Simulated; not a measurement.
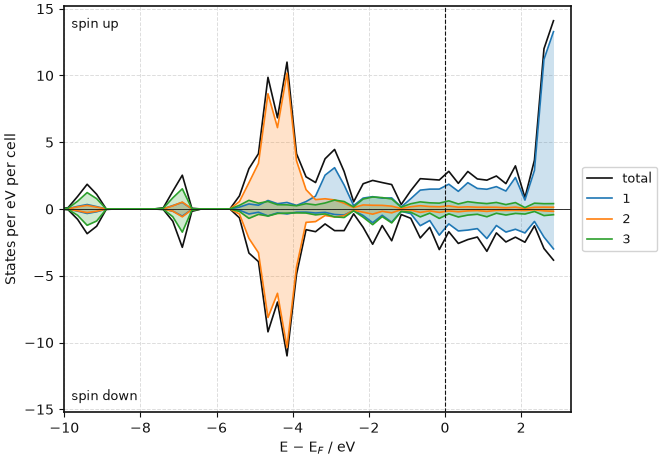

Density of states. Energies are counted from the Fermi level. The partial curves are projected on Löwdin-orthogonalised atomic shells. Spin-down states are drawn negative.

Calculation on CeCuSn (amorphous cell), 6 atoms in the cell; a = 4.98 Å, b = 5.18 Å, c = 5.80 Å, α = 83.24°, β = 97.59°, γ = 90.31°.

DFT with PBEsol, PAW plane waves, Ueff = 5.74 eV on Ce f; Ueff = 2.8 eV on Cu d, spin-polarised, 4×4×3 k mesh, 420 eV cutoff, Gaussian smearing of 0.029 eV.

### Assign each number in the legend. The candidates: Ce, Cu, Sn.

1 is Ce; 2 is Cu; 3 is Sn.

### What is the density of states at the Fermi level?

It is a metal. The density of states at the Fermi level is about 4.9 per eV and cell (mean within 0.25 eV), or 0.81 per atom.

The run may have settled in a state above the lowest, so this need not be the ground state.

Timing: the run behind this (6 atoms in its input) took 3.2 min of wall time on one thread of Arm Neoverse V1. The host was shared, so the time is rough. The program was a development build.
